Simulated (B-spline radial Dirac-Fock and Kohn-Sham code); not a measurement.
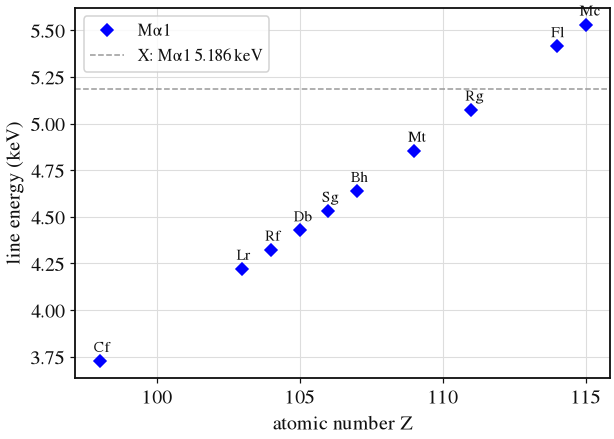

A Moseley plot: X-ray line energies of free neutral atoms against atomic number. Level of theory: Dirac–Fock ΔSCF (average of configuration, Fermi nucleus, Breit and QED terms, no correlation); calculated with a B-spline radial atomic code.

Q: The dashed line marks the Mα1 energy of an element X that is left out of the plot. Which element is it?

A: Copernicium, Z = 112: Mα1 = 5.186 keV falls between Rg (5.074 keV) and Fl (5.414 keV), and √E is nearly linear in Z.
